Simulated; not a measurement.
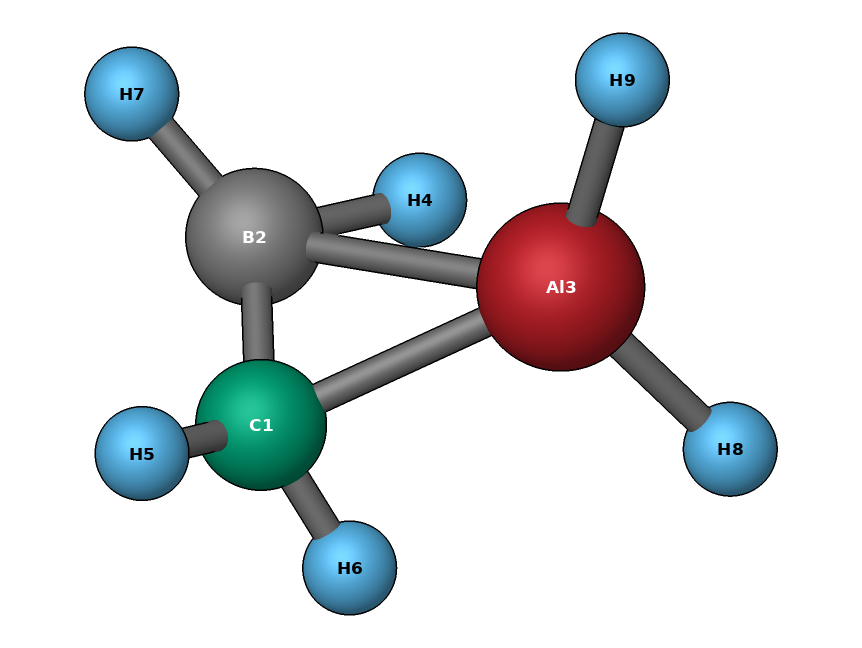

The questions are on Mulliken charges. The computed structure is the end point of a PBE0-D4/def2-TZVP optimisation. No frequency run is at hand to confirm it as a minimum. Level of theory: RKS PBE0-D4/def2-TZVP.

> Which atom carries the highest charge (most positive or least negative)?

Al3 (0.27 e).

> And the lowest?

C1 (−0.38 e).

Give the Mulliken charges atom by atom.

| atom | value (e) |
| --- | --- |
| C1 | −0.38 |
| B2 | −0.08 |
| Al3 | 0.27 |
| H4 | 0.03 |
| H5 | 0.14 |
| H6 | 0.18 |
| H7 | 0.03 |
| H8 | −0.10 |
| H9 | −0.10 |

Mulliken values depend strongly on the basis set and can even reverse the polarity of a bond.

The PBE0-D4/def2-TZVP run behind this (9 atoms in its input) needed 15 s (wall time) on 2 threads of Arm Neoverse V2. The host was shared, and the program was a development build.
